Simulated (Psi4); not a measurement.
# GaGeH5 (SMILES [GaH2][GeH3]): a chain of runs, part 3 of 3

Psi4 1.11. The steps go on from the part before.

## Step 6: The doublet anion: a structure relaxation at UMP2/def2-SVPD (density fitting, density fitting for correlation) (run 5)

Input file job.dat:

```
memory 1600 MB

molecule m {
  -1 2
  Ga    -0.367020    -1.362989     0.110832
  Ge     0.278288     0.991280    -0.106787
  H      0.521668    -2.352917     0.926548
  H     -1.682684    -1.894009    -0.538450
  H     -0.303552     1.649632    -1.357826
  H     -0.242643     1.776564     1.101371
  H      1.795750     1.176301    -0.141681
  symmetry c1
}

set {
  basis           def2-SVPD
  reference       uhf
  geom_maxiter    50
  num_frozen_docc 18
}

energy_value, wavefunction = opt("mp2", return_wfn=True)
```

On the command line:

```sh
psi4 job.dat job.out -n 1
```

job.out:

```text
Psi4 1.11 release

gradient() will perform analytic gradient computation.
    For method 'MP2', SCF Algorithm Type (re)set to DISK_DF.

   => Loading Basis Set <=

    Name: DEF2-SVPD
    Role: ORBITAL
    Keyword: BASIS

         ---------------------------------------------------------
                                   SCF
                              UHF Reference
                        1 Threads,   1525 MiB Core
         ---------------------------------------------------------

  ==> Geometry <==

    Molecular point group: c1
    Full point group: C1

    Geometry (in Angstrom), charge = -1, multiplicity = 2:

       Center              X                  Y                   Z               Mass
    ------------   -----------------  -----------------  -----------------  -----------------
         GA          -0.335668422954    -1.225654316357     0.112622422463    68.925573500000
         GE           0.309639577046     1.128614683643    -0.104996577537    73.921177761000
         H            0.553019577046    -2.215582316357     0.928338422463     1.007825032230
         H           -1.651332422954    -1.756674316357    -0.536659577537     1.007825032230
         H           -0.272200422954     1.786966683643    -1.356035577537     1.007825032230
         H           -0.211291422954     1.913898683643     1.103161422463     1.007825032230
         H            1.827101577046     1.313635683643    -0.139890577537     1.007825032230

  Running in c1 symmetry.

  Rotational constants: A =      1.72693  B =      0.07172  C =      0.07062 [cm^-1]
  Rotational constants: A =  51772.18332  B =   2150.24651  C =   2117.19702 [MHz]
  Nuclear repulsion =  294.432702045985025

  Charge       = -1
  Multiplicity = 2
  Electrons    = 69
  Nalpha       = 35
  Nbeta        = 34

  ==> Algorithm <==

  SCF Algorithm Type is DISK_DF.
  DIIS enabled.
  MOM disabled.
  Fractional occupation disabled.
  Guess Type is SAD.
  Energy threshold   = 1.00e-10
  Density threshold  = 1.00e-10
  Integral threshold = 1.00e-12

  ==> Primary Basis <==

  Basis Set: DEF2-SVPD
    Blend: DEF2-SVPD
    Number of shells: 48
    Number of basis functions: 116
    Number of Cartesian functions: 124
    Spherical Harmonics?: true
    Max angular momentum: 2

   => Loading Basis Set <=

    Name: (DEF2-SVPD AUX)
    Role: JKFIT
    Keyword: DF_BASIS_SCF

  ==> Integral Setup <==

  ==> DiskDFJK: Density-Fitted J/K Matrices <==

    J tasked:                  Yes
    K tasked:                  Yes
    wK tasked:                  No
    Integrals threads:           1
    Memory [MiB]:             1144
    Algorithm:                Core
    Integral Cache:           SAVE
    Schwarz Cutoff:          1E-12
    Fitting Condition:       1E-10

   => Auxiliary Basis Set <=

  Basis Set: (DEF2-SVPD AUX)
    Blend: DEF2-UNIVERSAL-JKFIT
    Number of shells: 150
    Number of basis functions: 622
    Number of Cartesian functions: 842
    Spherical Harmonics?: true
    Max angular momentum: 5

  Minimum eigenvalue in the overlap matrix is 4.8275743281E-04.
  Reciprocal condition number of the overlap matrix is 7.0982537980E-05.
    Using symmetric orthogonalization.

  ==> Pre-Iterations <==

  SCF Guess: Superposition of Atomic Densities via on-the-fly atomic UHF (no occupation information).

   -------------------------
    Irrep   Nso     Nmo
   -------------------------
     A        116     116
   -------------------------
    Total     116     116
   -------------------------

  ==> Iterations <==

                           Total Energy        Delta E     RMS |[F,P]|

   @DF-UHF iter SAD: -3992.71826465350978   -3.99272e+03   0.00000e+00
   @DF-UHF iter   1: -3998.23874650153903   -5.52048e+00   2.71430e-02 DIIS/ADIIS
   @DF-UHF iter   2: -3984.38110181616958    1.38576e+01   6.10491e-02 DIIS/ADIIS
   @DF-UHF iter   3: -4000.72967745163442   -1.63486e+01   9.67360e-03 DIIS/ADIIS
   @DF-UHF iter   4: -4000.97251100674930   -2.42834e-01   2.08095e-03 DIIS/ADIIS
   @DF-UHF iter   5: -4000.98687974400445   -1.43687e-02   2.28155e-04 DIIS/ADIIS
   @DF-UHF iter   6: -4000.98783852133784   -9.58777e-04   7.04841e-05 DIIS
   @DF-UHF iter   7: -4000.98799356686186   -1.55046e-04   2.26620e-05 DIIS
   @DF-UHF iter   8: -4000.98801726397232   -2.36971e-05   9.25825e-06 DIIS
   @DF-UHF iter   9: -4000.98802267868541   -5.41471e-06   3.74995e-06 DIIS
   @DF-UHF iter  10: -4000.98802396607152   -1.28739e-06   1.64892e-06 DIIS
   @DF-UHF iter  11: -4000.98802424468158   -2.78610e-07   8.89967e-07 DIIS
   @DF-UHF iter  12: -4000.98802433891160   -9.42300e-08   3.93515e-07 DIIS
   @DF-UHF iter  13: -4000.98802435708149   -1.81699e-08   1.10143e-07 DIIS
   @DF-UHF iter  14: -4000.98802435795369   -8.72205e-10   4.55079e-08 DIIS
   @DF-UHF iter  15: -4000.98802435808057   -1.26875e-10   1.60308e-08 DIIS
   @DF-UHF iter  16: -4000.98802435809830   -1.77351e-11   6.12152e-09 DIIS
   @DF-UHF iter  17: -4000.98802435809966   -1.36424e-12   2.30403e-09 DIIS
   @DF-UHF iter  18: -4000.98802435809876    9.09495e-13   9.83650e-10 DIIS
   @DF-UHF iter  19: -4000.98802435810285   -4.09273e-12   3.24277e-10 DIIS
   @DF-UHF iter  20: -4000.98802435809739    5.45697e-12   1.18127e-10 DIIS
   @DF-UHF iter  21: -4000.98802435809603    1.36424e-12   4.29271e-11 DIIS
  Energy and wave function converged.

  ==> Post-Iterations <==

   @Spin Contamination Metric:   1.616607189E-02
   @S^2 Expected:                7.500000000E-01
   @S^2 Observed:                7.661660719E-01
   @S   Expected:                5.000000000E-01
   @S   Observed:                5.000000000E-01

    Orbital Energies [Eh]
    ---------------------

    Alpha Occupied:

[... 72 lines left out ...]
 Dipole Z            :         -0.3042492            0.2462667           -0.0579825
[... 144 lines left out ...]
	For this residual convergence, default PCG convergence is:     1.00e-07
[... 249 lines left out ...]
                           Total Energy        Delta E     RMS |[F,P]|
[... 10 lines left out ...]
   @DF-UHF iter   9: -4000.99243226819135   -1.51554e-08   1.76103e-07 DIIS
[... 12 lines left out ...]
   @Spin Contamination Metric:   1.522090118E-02
[... 19 lines left out ...]
    Total Energy =                      -4000.9924322709416629
[... 152 lines left out ...]
  RMS_MOGRAD_CONVERGENCE        => (empty)
[... 151 lines left out ...]
	Measures of convergence in internal coordinates in au.
[... 92 lines left out ...]
   @DF-UHF iter   6: -4000.99960355493749   -7.70149e-06   5.72626e-06 DIIS
[... 9 lines left out ...]
   @DF-UHF iter  16: -4000.99960511785002   -9.09495e-13   3.85884e-10 DIIS
[... 19 lines left out ...]
  @DF-UHF Final Energy: -4000.99960511785275
[... 101 lines left out ...]
  LS_THC_WEIGHTS_TOLERANCE      => (empty)
[... 110 lines left out ...]
	DF-SOS-MP2 Total Energy (a.u.)     : -4001.44575015976761
[... 187 lines left out ...]
   @DF-UHF iter   2: -4000.99496753787753   -1.60297e-03   1.44808e-04 DIIS/ADIIS
[... 9 lines left out ...]
   @DF-UHF iter  12: -4000.99565170285814   -7.68523e-11   1.49521e-08 DIIS
[... 12 lines left out ...]
   @S^2 Observed:                7.554769534E-01
[... 42 lines left out ...]
 Dipole Y            :          0.8067503           -0.1671260            0.6396244
[... 144 lines left out ...]
	Warning: cc_lambda option is changed to TRUE
[... 141 lines left out ...]
	  Convergence Criteria     1.00e-06 *    3.00e-04 *             o    1.20e-03 *             o
[... 87 lines left out ...]
   @DF-UHF iter   8: -4001.00129037602346   -9.06266e-09   2.02602e-07 DIIS
[... 12 lines left out ...]
   @Spin Contamination Metric:   5.622054259E-03
[... 19 lines left out ...]
    Total Energy =                      -4001.0012903780352644
[... 152 lines left out ...]
  RMS_MOGRAD_CONVERGENCE        => (empty)
[... 151 lines left out ...]
	Measures of convergence in internal coordinates in au.
[... 92 lines left out ...]
   @DF-UHF iter   6: -4001.00259822594808   -3.68791e-07   1.03568e-06 DIIS
[... 9 lines left out ...]
   @DF-UHF iter  16: -4001.00259828005892   -9.09495e-13   5.53374e-11 DIIS
[... 22 lines left out ...]
    One-Electron Energy =               -6176.5275686711393064
[... 100 lines left out ...]
  MBIS_D_CONVERGENCE            => (empty)
[... 109 lines left out ...]
	DF-MP2 Total Energy (a.u.)         : -4001.48270170017076
[... 346 lines left out ...]
   @DF-UHF iter   0: -4001.00955231397302   -4.00101e+03   1.46858e-03
[... 9 lines left out ...]
   @DF-UHF iter  10: -4001.00292654311761   -1.93722e-10   1.95244e-08 DIIS
[... 12 lines left out ...]
   @S^2 Observed:                7.557570516E-01
[... 42 lines left out ...]
 Dipole Y            :          1.7068793           -0.7104519            0.9964274
[... 144 lines left out ...]
	Warning: cc_lambda option is changed to TRUE
[... 141 lines left out ...]
	  Convergence Criteria     1.00e-06 *    3.00e-04 *             o    1.20e-03 *             o
[... 87 lines left out ...]
   @DF-UHF iter   8: -4001.00290031813483   -4.44743e-10   5.42810e-08 DIIS
[... 12 lines left out ...]
   @S^2 Expected:                7.500000000E-01
[... 42 lines left out ...]
 Dipole X            :          0.9691891           -0.8116788            0.1575103
[... 129 lines left out ...]
  R_CONVERGENCE                 => (empty)
[... 155 lines left out ...]
	   Step    Total Energy     Delta E     Max Force     RMS Force      Max Disp      RMS Disp
[... 88 lines left out ...]
   @DF-UHF iter   7: -4001.00287007513725   -2.30557e-10   2.52972e-08 DIIS
[... 12 lines left out ...]
   @S^2 Observed:                7.559185046E-01
[... 42 lines left out ...]
 Dipole Y            :          1.7118896           -0.7199041            0.9919854
[... 144 lines left out ...]
	Warning: cc_lambda option is changed to TRUE
[... 141 lines left out ...]
	  Convergence Criteria     1.00e-06 *    3.00e-04 *             o    1.20e-03 *             o
[... 87 lines left out ...]
   @DF-UHF iter   8: -4001.00286882230012    1.36424e-12   2.57150e-09 DIIS
[... 12 lines left out ...]
   @S   Observed:                5.000000000E-01
[... 120 lines left out ...]
  DIE_IF_NOT_CONVERGED          => (empty)
[... 103 lines left out ...]
	For this energy convergence, default residual convergence is:     3.16e-07
[... 13 lines left out ...]
	 FC   AOCC   BOCC  AVIR   BVIR   FV
	------------------------------------------
	 18    17    16    81     82     0
	Reading DF integrals from disk ...
	Number of basis functions in the DF-HF basis: 622
	Number of basis functions in the DF-CC basis: 401

	Minimum required memory for amplitudes:     43.40 MB

	Computing DF-MP2 energy using SCF MOs (Canonical DF-MP2)...
	=======================================================================
	Nuclear Repulsion Energy (a.u.)    :   289.90150611756275
	DF-HF Energy (a.u.)                : -4001.00286882230148
	REF Energy (a.u.)                  : -4001.00286882230148
	Alpha-Alpha Contribution (a.u.)    :    -0.07268370979191
	Alpha-Beta Contribution (a.u.)     :    -0.34240119635854
	Beta-Beta Contribution (a.u.)      :    -0.06484968481085
	Scaled_SS Correlation Energy (a.u.):    -0.04584446486759
	Scaled_OS Correlation Energy (a.u.):    -0.41088143563025
	DF-SCS-MP2 Total Energy (a.u.)     : -4001.45959472279947
	DF-SOS-MP2 Total Energy (a.u.)     : -4001.44799037756775
	DF-SCS(N)-MP2 Total Energy (a.u.)  : -4001.24492759680243
	DF-MP2 Correlation Energy (a.u.)   :    -0.47993459096130
	DF-MP2 Total Energy (a.u.)         : -4001.48280341326290
	=======================================================================

	Computing unrelaxed response density matrices...

	Forming independent-pairs...
	Number of alpha independent-pairs:2835
	Number of beta independent-pairs :2788
	Computing the generalized Fock matrix (GFM)...
	Computing the orbital gradient...
	Forming effective orbital gradient...
	Solving orbital Z-vector equations...

	            PCG Solver
	   ------------------------------
	Iter     RMS Z Vector        RMS Residual
	----    ---------------    ---------------
	  1         2.98e-04         3.69e-04
	  2         2.93e-04         1.18e-04
	  3         5.74e-05         6.98e-05
[... 6 lines of this table left out ...]
	 10         6.34e-08         2.61e-08

	Computing the relaxed PDMs and GFM...

	total time  =          7 seconds =       0.12 minutes

	Forming Gamma^tilde...
	Backtransforming OPDM, TPDM, and GFM to the AO basis...

	total time  =          2 seconds =       0.03 minutes
    Molecular point group: c1
    Full point group: C1

    Geometry (in Bohr), charge = -1, multiplicity = 2:

       Center              X                  Y                   Z
    ------------   -----------------  -----------------  -----------------
         GA          -0.457400026690    -2.413555325014    -0.108688897228
         GE           0.432906879041     2.199984637226     0.073193419815
         H            0.805980226491    -3.840650103709     2.230799456177
         H           -3.421573903325    -2.917921276755    -0.365197808433
         H           -0.546705712170     3.736644536221    -2.227994340452
         H           -0.589225349374     3.812659760742     2.320333849400
         H            3.280781121332     2.910534060871     0.106802931772

  -Total gradient:
     Atom            X                  Y                   Z
    ------   -----------------  -----------------  -----------------
       1        0.000015223172     0.000014396285    -0.000000817998
       2        0.000006822617     0.000011342941    -0.000000793174
       3       -0.000007402713    -0.000002923797    -0.000002767502
       4       -0.000000551951     0.000011363718    -0.000000088328
       5       -0.000010332232    -0.000023468354    -0.000001032309
       6        0.000002901627    -0.000006858757     0.000001331861
       7       -0.000006660520    -0.000003852053     0.000004167450

    			-----------------------------------------

    			 OPTKING 3.0: for geometry optimizations

    			        with contributions from

    			-----------------------------------------

	                            ===> Fragment 1 <==

	 Z (Atomic Numbers)          Masses                          Geom
	      31.000000            68.925573         -0.45740003 -2.41355533 -0.10868890
	      32.000000            73.921178          0.43290688  2.19998464  0.07319342
	       1.000000             1.007825          0.80598023 -3.84065010  2.23079946
	       1.000000             1.007825         -3.42157390 -2.91792128 -0.36519781
	       1.000000             1.007825         -0.54670571  3.73664454 -2.22799434
	       1.000000             1.007825         -0.58922535  3.81265976  2.32033385
	       1.000000             1.007825          3.28078112  2.91053406  0.10680293

	 - Coordinate -           - BOHR/RAD -       - ANG/DEG -
	 R(1,2)           =         4.702178           2.488285
	 R(1,3)           =         3.017604           1.596847
	 R(1,4)           =         3.017699           1.596898
[... 17 lines of this table left out ...]
	 D(4,1,2,7)       =        -3.059844        -175.316174

	        --- Internal Coordinate Step in ANG or DEG, aJ/ANG or AJ/DEG ---
	-------------------------------------------------------------------------------
	           Coordinate      Previous         Force          Change          New
	           ----------      --------        ------          ------        ------
	               R(1,2)       2.48829        0.00019        0.00020       2.48848
	               R(1,3)       1.59685        0.00003       -0.00001       1.59684
	               R(1,4)       1.59690        0.00001       -0.00002       1.59688
[... 17 lines of this table left out ...]
	           D(4,1,2,7)    -175.31617       -0.00000       -0.08732    -175.40350
	-------------------------------------------------------------------------------

	                                 ==> Convergence Check <==

	Measures of convergence in internal coordinates in au.

	Criteria marked as inactive (o), active & met (*), and active & unmet ( ).

	----------------------------------------------------------------------------------------------
	   Step    Total Energy     Delta E     Max Force     RMS Force      Max Disp      RMS Disp
	----------------------------------------------------------------------------------------------
	  Convergence Criteria     1.00e-06 *    3.00e-04 *             o    1.20e-03 *             o
	----------------------------------------------------------------------------------------------
	    11   -4001.48280341   -2.35e-07 *    4.23e-05 *    1.57e-05 o    1.69e-03      8.57e-04 o  ~
	----------------------------------------------------------------------------------------------

Next Geometry in Ang
	Fragment 1 (Ang)

	   Ga  -0.2424994745  -1.2773235882  -0.0576841241
	   Ge   0.2289243417   1.1641965564   0.0386186313
	    H   0.4273767635  -2.0324495822   1.1796329777
	    H  -1.8111325197  -1.5444264162  -0.1921005762
	    H  -0.2883128356   1.9778743675  -1.1793147552
	    H  -0.3124721244   2.0178076851   1.2273832460
	    H   1.7360478392   1.5399303718   0.0572967204

    Final optimized geometry and variables:
    Molecular point group: c1
    Full point group: C1

    Geometry (in Angstrom), charge = -1, multiplicity = 2:

    GA          -0.242045670284    -1.277198474689    -0.057515687466
    GE           0.229084454731     1.164181733844     0.038732289737
    H            0.426506368110    -2.032384509040     1.180488233784
    H           -1.810618934263    -1.544097442188    -0.193254357609
    H           -0.289304203823     1.977347132943    -1.179003830469
    H           -0.311804626838     2.017572657423     1.227867794249
    H            1.736114602605     1.540188295892     0.056517677527

    Psi4 run time: 0:02:50.64

[set-up sections that repeat, and orbital energies of the middle runs, are left out above]
```

Standard output:

```text
Optimizer: Optimization complete!
```

It took 2.9 min on 1 thread of Intel Xeon Platinum 8259CL at 2.50GHz (Skylake/Cascade Lake), shared host; peak memory 0.8 GiB.

Steps, from the record of the run:

```
step  energy from the first frame kept (eV)  largest force (eV/Å)
   0                                 0.0000                1.2769
   1                                -0.0895                0.5520
   2                                -0.2288                0.7466
   3                                -0.1112                1.2192
   4                                -0.2352                0.4778
   5                                -0.2728                0.1210
   6                                -0.2271                0.5917
   7                                -0.2723                0.1527
   8                                -0.2754                0.0350
   9                                -0.2756                0.0059
  10                                -0.2756                0.0013
```

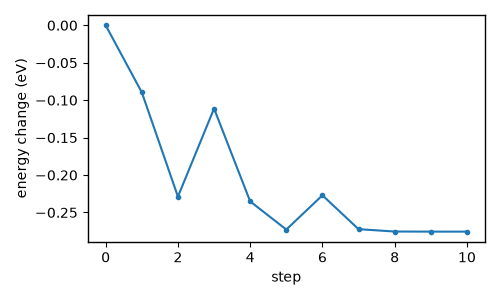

Energy along the run.

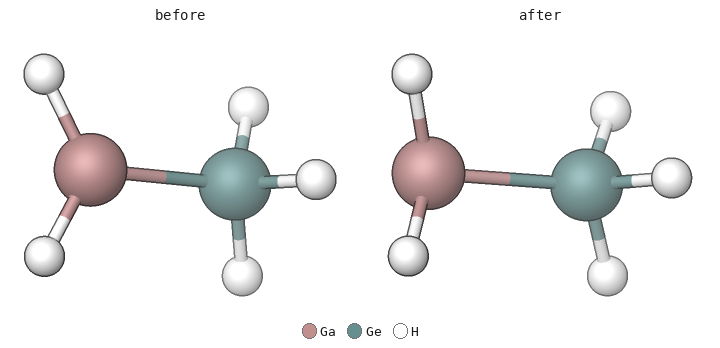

Before and after, at one scale.

After the run. Bond lengths: Ga1–Ge2 2.488 Å, Ga1–H3 1.597 Å, Ga1–H4 1.597 Å, Ge2–H5 1.553 Å, Ge2–H6 1.560 Å, Ge2–H7 1.553 Å. Angles: Ga1–Ge2–H5 114.8°, Ga1–Ge2–H6 120.0°, Ga1–Ge2–H7 114.9°, Ge2–Ga1–H3 110.8°, Ge2–Ga1–H4 110.7°, H5–Ge2–H6 101.3°, H5–Ge2–H7 101.9°, H6–Ge2–H7 101.3°, H3–Ga1–H4 113.5°.

## Step 7: Summary of results

What follows sums up all 3 parts.

| quantity | value |
| --- | --- |
| run 1, MP2/def2-SVPD: total energy at the end | -4001.46295 Eh |
| run 1, MP2/def2-SVPD: correlation energy (18 core orbitals frozen) | -467.8 mEh |
| doublet cation, run 2: total energy | -4001.05569 Eh |
| doublet cation, run 2: HOMO energy (Hartree–Fock orbitals) (highest over α and β) | -15.23 eV |
| doublet cation, run 2: LUMO energy (Hartree–Fock orbitals) (lowest over α and β) | -9.27 eV |
| doublet cation, run 2: correlation energy (18 core orbitals frozen) | -444.1 mEh |
| doublet cation, run 2: ⟨S²⟩ of the reference determinant | 0.837 |
| doublet cation, run 3: total energy at the end | -4001.10547 Eh |
| doublet cation, run 3: HOMO energy (Hartree–Fock orbitals) (highest over α and β) | -16.03 eV |
| doublet cation, run 3: LUMO energy (Hartree–Fock orbitals) (lowest over α and β) | -5.93 eV |
| doublet cation, run 3: correlation energy (18 core orbitals frozen) | -444.1 mEh |
| doublet cation, run 3: ⟨S²⟩ of the reference determinant | 0.777 |
| doublet anion, run 4: total energy | -4001.47268 Eh |
| doublet anion, run 4: HOMO energy (Hartree–Fock orbitals) (highest over α and β) | -0.37 eV |
| doublet anion, run 4: LUMO energy (Hartree–Fock orbitals) (lowest over α and β) | 5.13 eV |
| doublet anion, run 4: correlation energy (18 core orbitals frozen) | -484.7 mEh |
| doublet anion, run 4: ⟨S²⟩ of the reference determinant | 0.766 |
| doublet anion, run 5: total energy at the end | -4001.48280 Eh |
| doublet anion, run 5: HOMO energy (Hartree–Fock orbitals) (highest over α and β) | -1.62 eV |
| doublet anion, run 5: LUMO energy (Hartree–Fock orbitals) (lowest over α and β) | 5.23 eV |
| doublet anion, run 5: correlation energy (18 core orbitals frozen) | -479.9 mEh |
| doublet anion, run 5: ⟨S²⟩ of the reference determinant | 0.756 |
| adiabatic electron affinity (to the doublet anion, no zero-point term) | 0.540 eV |
| adiabatic ionisation energy (to the doublet cation, no zero-point term) | 9.728 eV |

The adiabatic electron affinity (to the doublet anion, no zero-point term) is 0.54 eV (52.1 kJ/mol). The adiabatic ionisation energy (to the doublet cation, no zero-point term) is 9.73 eV (224 kcal/mol). The optimisation (run 1, MP2/def2-SVPD) took 5 steps and changed the energy by -0.005 eV. The optimisation (doublet cation, run 3) took 7 steps and changed the energy by -1.354 eV. The optimisation (doublet anion, run 5) took 11 steps and changed the energy by -0.276 eV.
